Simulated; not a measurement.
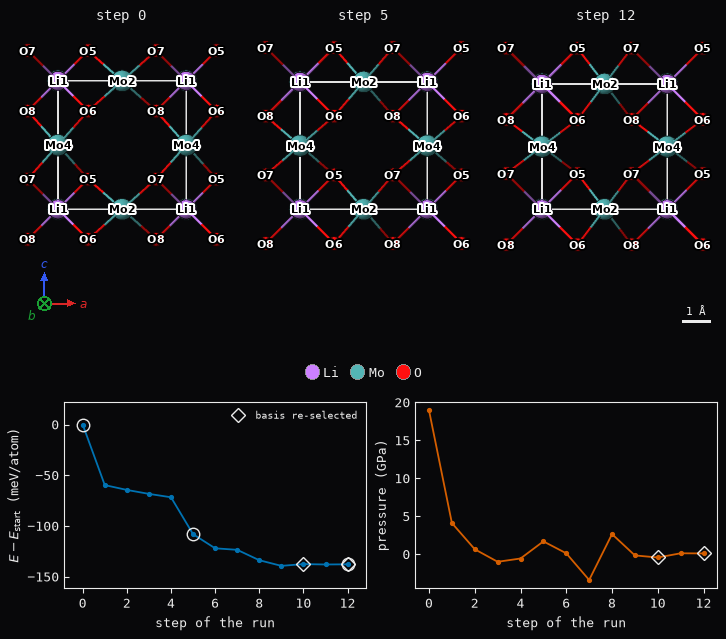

Frames of a relaxation of solid LiMo3O4 (built on the VCu3S4 type) (coarse preliminary run), marked on the history of the run. The picture is a ball-and-stick view of the cell of the calculation, seen along the b axis.

Case: VCu3S4 type (P-43m, No. 215).

Level of theory: DFT PBE, scalar-relativistic, plane waves, PAW. (plane-wave cutoff 420 eV; k-point mesh 4 × 4 × 4; occupations gaussian; smearing width 0.1 eV; collinear spin; cell and atoms relaxed; force threshold 0.04 eV/Å; at most 70 steps)

Describe the path.

Answer. The largest moves relative to the cell, 0.38 Å, are those of O atoms. Mo and Li stay in place. The volume changes by −6.9 %, with a = b = c 4.632 → 4.523 Å (−2.4 %). Among the contacts that change: Li–O 1.885 → 2.224 Å, Mo–O 1.969 → 2.062 Å, Li–Mo 2.316 → 2.262 Å. Among the angles between lasting bonds that change: O–Mo–O 102.9° → 123.4°, Mo–O–Mo 112.6° → 101.7°, Li–O–Mo 73.8° → 63.6°. The space group stays P-43m (No. 215). Over 10 accepted moves (12 points after the start) the energy falls by 138 meV per atom. The largest force component goes from 0.77 to 0.00029 eV/Å. The pressure goes from 18.95 to 0.12 GPa. At 2 points the geometry stayed and the basis and grid were re-selected for the new cell (energy shift of 1.7 meV per atom at most each time). The program noted that the starting moments weren't kept. The run took 2.1 min on 1 thread of Arm Neoverse V2 (shared host), peak memory 0.37 GiB. Energy changes below include the shifts from bases selected anew. From step 0 to 5: O atoms move most (0.27 Å), volume −2.4 %, energy −108 meV per atom. From step 5 to 12: O atoms move most (0.12 Å), volume −4.7 %, energy −29.7 meV per atom.

| step | E − E(0), meV/atom | largest force component, eV/Å | pressure, GPa | volume, Å³/atom | note |
| --- | --- | --- | --- | --- | --- |
| 0 | 0.00 | 0.7672 | 18.95 | 12.425 |  |
| 1 | -59.65 | 0.2539 | 4.12 | 13.385 |  |
| 2 | -64.41 | 0.1343 | 0.67 | 13.587 |  |
| 3 | -68.32 | 0.0446 | -0.98 | 13.491 |  |
| 4 | -71.65 | 0.0619 | -0.55 | 13.254 |  |
| 5 | -108.04 | 0.3141 | 1.71 | 12.132 |  |
| 6 | -121.96 | 0.5991 | 0.13 | 11.265 |  |
| 7 | -123.45 | 0.2885 | -3.38 | 12.136 |  |
| 8 | -133.70 | 0.2435 | 2.66 | 11.267 |  |
| 9 | -139.26 | 0.0353 | -0.15 | 11.635 |  |
| 10 | -137.52 | 0.0351 | -0.42 | 11.635 | same geometry, new basis |
| 11 | -137.90 | 0.0003 | 0.14 | 11.568 |  |
| 12 | -137.72 | 0.0003 | 0.12 | 11.568 | same geometry, new basis |
